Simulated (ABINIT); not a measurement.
# MoS$_{2}$: single-point calculation

MoS$_{2}$ (P1, 3 atoms in the cell), computed with Kohn-Sham DFT of a periodic cell, PBEsol, unnamed-code PAW PBE default generated set, frozen core, no spin polarisation (ABINIT 10.8.3).

The structure was built on a prototype by a generator; it need not be a known phase.

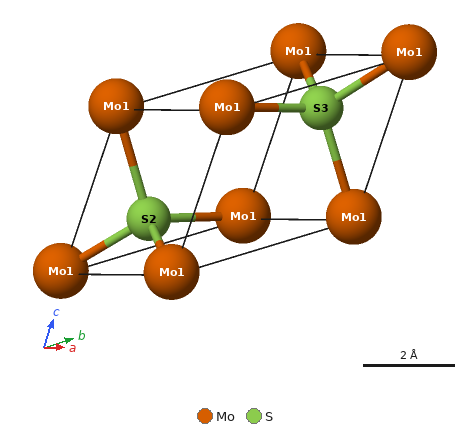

The structure as given in the input (ball-and-stick view of the cell of the calculation, seen at an oblique angle; atoms are numbered from 1 in the order of the input). An atom can appear more than once, as a periodic image.

Input:
```
pp_dirpath "./"
pseudos "Mo.GGA_PBE-dft.xml, S.GGA_PBE-dft.xml"

acell 3*1.0 Angstrom
rprim
     0.0000000000     2.9959514200     2.9959514200
     2.9959514200     0.0000000000     2.9959514200
     2.9959514200     2.9959514200     0.0000000000
ntypat 2
znucl 42 16
natom 3
typat 1 2 2
xred
     0.0041580000    -0.0192560000     0.0265370000
     0.2340870000     0.2542290000     0.2532240000
     0.7652030000     0.7206250000     0.7726240000
chkprim 0
chksymtnons 0
tolsym 1.0e-6

ecut 419.055348 eV
pawecutdg 30.8
pawxcdev 0
pawovlp 30

kptopt 1
ngkpt 6 6 6
nshiftk 1
shiftk 0.0 0.0 0.0

ixc -116133

nband 17
occopt 3
tsmear 0.05 eV

nstep 100
tolvrs 1.0e-9

iomode 3
prtwf 0
prteig 0
prtebands 0
enunit 2
prtden 1
prtvha 1
prtvclmb 1
prtpot 1
```

Launched with:
```bash
abinit run.abi > log 2>&1
```

The program's output:
```
.Version 10.8.3 of ABINIT
 Symmetries : space group P1 (#  1); Bravais aP (primitive triclinic)
================================================================================
 Values of the parameters that define the memory need of the present run
     intxc =       0    ionmov =       0      iscf =      17    lmnmax =      26
     lnmax =       8     mgfft =      30  mpssoang =       4    mqgrid =    3001
     natom =       3  nloc_mem =       2    nspden =       1   nspinor =       1
    nsppol =       1      nsym =       1    n1xccc =       1    ntypat =       2
    occopt =       3   xclevel =       2
       mpw =        1063          nfft =       27000          nkpt =         112
 PAW method is used; the additional fine FFT grid is defined by:
   mgfftf=        45    nfftf =     91125
================================================================================
================================================================================

--------------------------------------------------------------------------------
------------- Echo of variables that govern the present computation ------------
--------------------------------------------------------------------------------
 -outvars: echo values of preprocessed input variables --------
            acell      1.8897261259E+00  1.8897261259E+00  1.8897261259E+00 Bohr
              amu      9.59400000E+01  3.20660000E+01
          chkprim           0
      chksymtnons           0
             ecut      1.54000000E+01 Hartree
           enunit           2
                       outvar_i_n : Printing only first  50 k-points.
              ixc     -116133
                       outvar_i_n : Printing only first  50 k-points.
         kptrlatt        6    0    0      0    6    0      0    0    6
          kptrlen      4.80396553E+01
            natom           3
            nband          17
            ngfft          30      30      30
          ngfftdg          45      45      45
             nkpt         112
            nstep         100
             nsym           1
           ntypat           2
                       prtocc : prtvol=0, do not print more k-points.
           occopt           3
        pawecutdg      3.08000000E+01 Hartree
          pawovlp      3.0000000000E+01
         pawxcdev           0
        prtebands           0
           prteig           0
           prtpot           1
         prtvclmb           1
           prtvha           1
            prtwf           0
            rprim      0.0000000000E+00  2.9959514200E+00  2.9959514200E+00
                       2.9959514200E+00  0.0000000000E+00  2.9959514200E+00
                       2.9959514200E+00  2.9959514200E+00  0.0000000000E+00
          spgroup           1
           tolsym      1.00000000E-06
           tolvrs      1.00000000E-09
           tsmear      1.83746611E-03 Hartree
            typat      1  2  2
           useylm           1
                       outvars : Printing only first  50 k-points.
           xangst      2.1813522289E-02  9.1960728837E-02 -4.5232874539E-02
                       1.5203045359E+00  1.4599600824E+00  1.4629710136E+00
                       4.4737014620E+00  4.6072549844E+00  4.4514685065E+00
            xcart      4.1221582968E-02  1.7378059184E-01 -8.5477744767E-02
                       2.8729592009E+00  2.7589247106E+00  2.7646145459E+00
                       8.4540705322E+00  8.7064501127E+00  8.4120563353E+00
             xred      4.1580000000E-03 -1.9256000000E-02  2.6537000000E-02
                       2.3408700000E-01  2.5422900000E-01  2.5322400000E-01
                       7.6520300000E-01  7.2062500000E-01  7.7262400000E-01
            znucl       42.00000   16.00000

================================================================================

 chkinp: Checking input parameters for consistency.

================================================================================
== DATASET  1 ==================================================================

--- !DatasetInfo
iteration_state: {dtset: 1, }
dimensions: {natom: 3, nkpt: 112, mband: 17, nsppol: 1, nspinor: 1, nspden: 1, mpw: 1063, }
cutoff_energies: {ecut:  15.4, pawecutdg:  30.8, }
electrons: {nelect:   2.60000000E+01, charge:   0.00000000E+00, occopt:   3.00000000E+00, tsmear:   1.83746611E-03, }
meta: {optdriver: 0, ionmov: 0, optcell: 0, iscf: 17, paral_kgb: 0, }
...

 Real(R)+Recip(G) space primitive vectors, cartesian coordinates (Bohr,Bohr^-1):
 R(1)=  0.0000000  5.6615277  5.6615277  G(1)= -0.0883154  0.0883154  0.0883154
 R(2)=  5.6615277  0.0000000  5.6615277  G(2)=  0.0883154 -0.0883154  0.0883154
 R(3)=  5.6615277  5.6615277  0.0000000  G(3)=  0.0883154  0.0883154 -0.0883154
 Unit cell volume ucvol=  3.6293671E+02 bohr^3
 Angles (23,13,12)=  6.00000000E+01  6.00000000E+01  6.00000000E+01 degrees

 Coarse grid specifications (used for wave-functions):

 getcut: wavevector=  0.0000  0.0000  0.0000  ngfft=  30  30  30
         ecut(hartree)=     15.400   => boxcut(ratio)=   2.12339

 Fine grid specifications (used for densities):

 getcut: wavevector=  0.0000  0.0000  0.0000  ngfft=  45  45  45
         ecut(hartree)=     30.800   => boxcut(ratio)=   2.19970

--- Pseudopotential description ------------------------------------------------
- pspini: atom type   1  psp file is ./Mo.GGA_PBE-dft.xml
 Pseudopotential format is: paw10
 basis_size (lnmax)=  8 (lmn_size= 26), orbitals=   0   0   0   1   1   2   2   3
 Spheres core radius: rc_sph= 2.63805767
 Shapefunction is NUMERIC type: directly read from atomic data file
 Radius for shape functions =  2.63805767
 Compensation charge density is not taken into account in XC energy/potential

- pspini: atom type   2  psp file is ./S.GGA_PBE-dft.xml
 Pseudopotential format is: paw10
 basis_size (lnmax)=  6 (lmn_size= 18), orbitals=   0   0   1   1   2   2
 Spheres core radius: rc_sph= 2.49065903
 Shapefunction is NUMERIC type: directly read from atomic data file
 Radius for shape functions =  2.49065903
 Compensation charge density is not taken into account in XC energy/potential

   1.67682337E+03                                ecore*ucvol(ha*bohr**3)
--------------------------------------------------------------------------------

================================================================================

--- !BeginCycle
iteration_state: {dtset: 1, }
solver: {iscf: 17, nstep: 100, nline: 4, wfoptalg: 10, }
tolerances: {tolvrs: 1.00E-09, }
...

     iter   Etot(hartree)      deltaE(h)  residm     nres2
 ETOT  1  -89.310995857543    -8.931E+01 9.512E-01 2.167E+01
 ETOT  2  -89.584414517347    -2.734E-01 2.585E-02 5.317E+01
 ETOT  3  -89.459242850043     1.252E-01 4.653E-03 1.029E+00
 ETOT  4  -89.459533609637    -2.908E-04 2.415E-03 1.391E-01
 ETOT  5  -89.459452239491     8.137E-05 4.711E-05 2.109E-02
 ETOT  6  -89.459403353866     4.889E-05 4.095E-05 1.648E-03
 ETOT  7  -89.459406373778    -3.020E-06 2.364E-06 2.295E-04
 ETOT  8  -89.459408680292    -2.307E-06 2.344E-06 5.931E-05
 ETOT  9  -89.459409818769    -1.138E-06 1.971E-07 1.069E-05
 ETOT 10  -89.459409856943    -3.817E-08 2.149E-07 3.085E-07
 ETOT 11  -89.459409861943    -5.000E-09 1.887E-08 3.978E-08
 ETOT 12  -89.459409861932     1.049E-11 2.108E-08 1.011E-08
 ETOT 13  -89.459409861917     1.509E-11 1.849E-09 1.142E-10

 At SCF step   13       nres2   =  1.14E-10 < tolvrs=  1.00E-09 =>converged.

 Cartesian components of stress tensor (hartree/bohr^3)
  sigma(1 1)=  3.96839011E-04  sigma(3 2)=  2.43128361E-05
  sigma(2 2)=  3.81658982E-04  sigma(3 1)= -7.56767461E-05
  sigma(3 3)=  3.98666827E-04  sigma(2 1)=  1.19621913E-06

--- !ResultsGS
iteration_state: {dtset: 1, }
comment   : Summary of ground state results
lattice_vectors:
- [  0.0000000,   5.6615277,   5.6615277, ]
- [  5.6615277,   0.0000000,   5.6615277, ]
- [  5.6615277,   5.6615277,   0.0000000, ]
lattice_lengths: [   8.00661,    8.00661,    8.00661, ]
lattice_angles: [ 60.000,  60.000,  60.000, ] # degrees, (23, 13, 12)
lattice_volume:   3.6293671E+02
convergence: {deltae:  1.509E-11, res2:  1.142E-10, residm:  1.849E-09, diffor: null, }
etotal    :  -8.94594099E+01
entropy   :   0.00000000E+00
fermie    :   2.20153417E-01
cartesian_stress_tensor: # hartree/bohr^3
- [  3.96839011E-04,   1.19621913E-06,  -7.56767461E-05, ]
- [  1.19621913E-06,   3.81658982E-04,   2.43128361E-05, ]
- [ -7.56767461E-05,   2.43128361E-05,   3.98666827E-04, ]
pressure_GPa:  -1.1544E+01
xred      :
- [  4.1580E-03,  -1.9256E-02,   2.6537E-02, Mo]
- [  2.3409E-01,   2.5423E-01,   2.5322E-01,  S]
- [  7.6520E-01,   7.2062E-01,   7.7262E-01,  S]
cartesian_forces: # hartree/bohr
- [  4.45516589E-04,   1.24961006E-03,  -3.06428345E-04, ]
- [ -3.52316403E-03,   9.79338704E-03,  -8.12458180E-04, ]
- [  3.07764744E-03,  -1.10429971E-02,   1.11888653E-03, ]
force_length_stats: {min:   1.36158315E-03, max:   1.15183161E-02, mean:   7.77313376E-03, }
...

 Integrated electronic density in atomic spheres:
 ------------------------------------------------
 Atom  Sphere_radius  Integrated_density
    1        2.63806         12.50543009
    2        2.49066          5.34913438
    3        2.49066          5.34057136

================================================================================

 ----iterations are completed or convergence reached----

 Mean square residual over all n,k,spin=   13.734E-13; max=  18.489E-10
 reduced coordinates (array xred) for    3 atoms
       0.004158000000     -0.019256000000      0.026537000000
       0.234087000000      0.254229000000      0.253224000000
       0.765203000000      0.720625000000      0.772624000000
 rms dE/dt=  3.3869E-02; max dE/dt=  5.6241E-02; dE/dt below (all hartree)
    1      -0.005284693380     -0.000732756220     -0.009541871721
    2      -0.050790621211      0.024600940807     -0.035443906351
    3       0.056240782640     -0.023704097425      0.045151182245

 cartesian coordinates (angstrom) at end:
    1      0.02181352228902     0.09196072883690    -0.04523287453916
    2      1.52030453593326     1.45996008243162     1.46297101360872
    3      4.47370146196358     4.60725498436434     4.45146850647576

 cartesian forces (hartree/bohr) at end:
    1      0.00044551658875     0.00124961006335    -0.00030642834502
    2     -0.00352316402576     0.00979338703660    -0.00081245817998
    3      0.00307764743701    -0.01104299709995     0.00111888652500
 frms,max,avg= 5.2015886E-03 1.1042997E-02  -4.829E-06 -4.910E-06 -4.832E-06 h/b

 cartesian forces (eV/Angstrom) at end:
    1      0.02290938410413     0.06425753304035    -0.01575717904496
    2     -0.18116837838551     0.50359620935945    -0.04177827938106
    3      0.15825899428138    -0.56785374239980     0.05753545842602
 frms,max,avg= 2.6747644E-01 5.6785374E-01  -2.483E-04 -2.525E-04 -2.485E-04 e/A
 length scales=  1.889726125908  1.889726125908  1.889726125908 bohr
              =  1.000000000000  1.000000000000  1.000000000000 angstroms
 Fermi (or HOMO) energy (hartree) =   0.22015   Average Vxc (hartree)=  -0.41114
 Eigenvalues (hartree) for nkpt= 112  k points:
 kpt#   1, nband= 17, wtk=  0.00463, kpt=  0.0000  0.0000  0.0000 (reduced coord)
  -2.02421   -1.07192   -1.07180   -1.07171   -0.32810   -0.17516    0.00880    0.01064
   0.01714    0.18411    0.18746    0.19879    0.20034    0.20874    0.35448    0.35928
   0.36745
      occupation numbers for kpt#   1
   2.00000    2.00000    2.00000    2.00000    2.00000    2.00000    2.00000    2.00000
   2.00000    2.00000    2.00000    1.99998    1.99996    1.99600    0.00000    0.00000
   0.00000
 prteigrs : prtvol=0 or 1, do not print more k-points.

 Fermi (or HOMO) energy (eV) =   5.99068   Average Vxc (eV)= -11.18776
 Eigenvalues (   eV  ) for nkpt= 112  k points:
 kpt#   1, nband= 17, wtk=  0.00463, kpt=  0.0000  0.0000  0.0000 (reduced coord)
 -55.08154  -29.16837  -29.16517  -29.16264   -8.92803   -4.76633    0.23958    0.28958
   0.46649    5.00978    5.10097    5.40925    5.45164    5.68002    9.64577    9.77642
   9.99871
 prteigrs : prtvol=0 or 1, do not print more k-points.

--- !EnergyTerms
iteration_state     : {dtset: 1, }
comment             : Components of total free energy in Hartree
kinetic             :  2.38743782913050E+01
hartree             :  1.83224049117588E+01
xc                  : -1.36846021694679E+01
Ewald energy        : -6.95698248605432E+01
psp_core            :  4.62015366904439E+00
local_psp           : -5.74878861345799E+01
PAW spherical_terms :  4.46722237754739E+00
internal            : -8.94581539149356E+01
'-kT*entropy'       : -1.25373105528058E-03
total_energy        : -8.94594076459908E+01
total_energy_eV     : -2.43431449479172E+03
...

--- !EnergyTermsDC
iteration_state     : {dtset: 1, }
comment             : '"Double-counting" decomposition of free energy'
band_energy         : -1.00184949718616E+01
Ewald energy        : -6.95698248605432E+01
psp_core            :  4.62015366904439E+00
xc_dc               : -1.72955816718822E+01
PAW spherical_terms :  2.80559170438050E+00
internal            : -8.94581561308621E+01
'-kT*entropy'       : -1.25373105528058E-03
total_energy_dc     : -8.94594098619174E+01
total_energy_dc_eV  : -2.43431455509016E+03
...

--- !EnergyTermsWithPAWCore
iteration_state     : {dtset: 1, }
comment             : 'Components of total free energy, including PAW core contributions'
Total energy        : -4.75865739996864E+03
Total energy DC     : -4.75865740218457E+03
Total energy (eV)   : -1.29489664522842E+05
Total energy DC (eV): -1.29489664583141E+05
...

 Cartesian components of stress tensor (hartree/bohr^3)
  sigma(1 1)=  3.96839011E-04  sigma(3 2)=  2.43128361E-05
  sigma(2 2)=  3.81658982E-04  sigma(3 1)= -7.56767461E-05
  sigma(3 3)=  3.98666827E-04  sigma(2 1)=  1.19621913E-06

-Cartesian components of stress tensor (GPa)         [Pressure= -1.1544E+01 GPa]
- sigma(1 1)=  1.16754068E+01  sigma(3 2)=  7.15308334E-01
- sigma(2 2)=  1.12287949E+01  sigma(3 1)= -2.22648674E+00
- sigma(3 3)=  1.17291830E+01  sigma(2 1)=  3.51939818E-02

== END DATASET(S) ==============================================================
================================================================================

 -outvars: echo values of variables after computation  --------
            acell      1.8897261259E+00  1.8897261259E+00  1.8897261259E+00 Bohr
           etotal     -8.9459409862E+01
            fcart      4.4551658875E-04  1.2496100634E-03 -3.0642834502E-04
                      -3.5231640258E-03  9.7933870366E-03 -8.1245817998E-04
                       3.0776474370E-03 -1.1042997100E-02  1.1188865250E-03
            rprim      0.0000000000E+00  2.9959514200E+00  2.9959514200E+00
                       2.9959514200E+00  0.0000000000E+00  2.9959514200E+00
                       2.9959514200E+00  2.9959514200E+00  0.0000000000E+00
           strten      3.9683901061E-04  3.8165898170E-04  3.9866682712E-04
                       2.4312836095E-05 -7.5676746140E-05  1.1962191279E-06
           xangst      2.1813522289E-02  9.1960728837E-02 -4.5232874539E-02
                       1.5203045359E+00  1.4599600824E+00  1.4629710136E+00
                       4.4737014620E+00  4.6072549844E+00  4.4514685065E+00
             xred      4.1580000000E-03 -1.9256000000E-02  2.6537000000E-02
                       2.3408700000E-01  2.5422900000E-01  2.5322400000E-01
                       7.6520300000E-01  7.2062500000E-01  7.7262400000E-01
 Calculation completed.
```

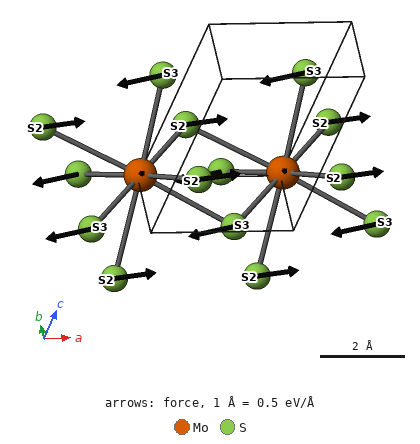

Forces on the atoms as black arrows (ball-and-stick view of the cell of the calculation, seen at an oblique angle; bonded neighbours outside the cell are drawn too; atoms are numbered from 1 in the order of the input). The largest act on S3 (0.59 eV/Å); S2 (0.54 eV/Å). The geometry is not a stationary point of this energy.

Key numbers:

```csv
quantity,value
outcome,converged
space group (tolerance 0.01 Å),P1 (1)
electrons treated,26
free energy,−2434.3146 eV
Fermi energy,5.991 eV
gap on the k-point mesh,none (metallic)
pressure,−11.54 GPa
largest force (length of the vector),0.592 eV/Å
hardware,"1 thread of Arm Neoverse V1, 24 GiB of memory available, shared host"
wall time,2.3 min
peak memory,0.35 GiB
```

The cell is under a tension of 11.5 GPa at this level, so it is not at its equilibrium volume.
